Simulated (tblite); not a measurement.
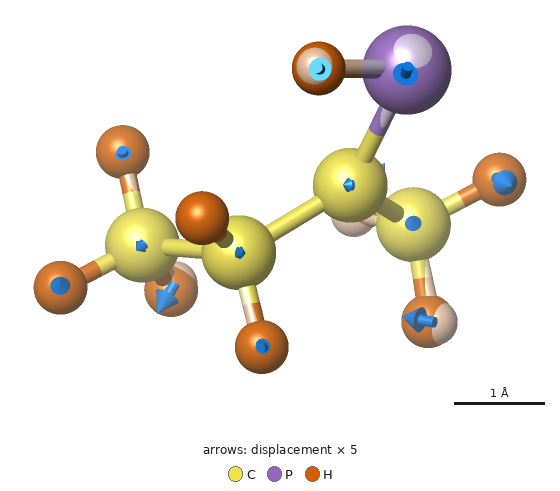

A relaxation of C₄H₉P. The starting structure is drawn faded, the final one solid; blue arrows show the displacements, magnified 5 times. The two geometries are superimposed by the best rigid fit.

The picture is a ball-and-stick view, seen from a free direction.

Method: GFN2-xTB geometry optimisation, dihedral held, gas phase in tblite. 

**Which element moves most?**

Hydrogen: up to 0.13 Å, against 0.08 Å for phosphorus.

**What happened in the run?**

The largest move after the best rigid fit is that of an H atom, 0.13 Å. Largest moves by element: H 0.13 Å, P 0.08 Å, C 0.03 Å. Among the contacts that change: C–P 1.757 → 1.682 Å, C–C 1.537 → 1.499 Å, C–H 1.106 → 1.090 Å, H–P 1.417 → 1.403 Å. Bond angles that change, for instance: C–C–P 121.8° → 118.9°, C–C–P 121.9° → 124.7°. After 49 geometry steps the energy has fallen by 3.75 kcal/mol. Cost: 0.52 s on 1 thread of Arm Neoverse N1, on a shared host.
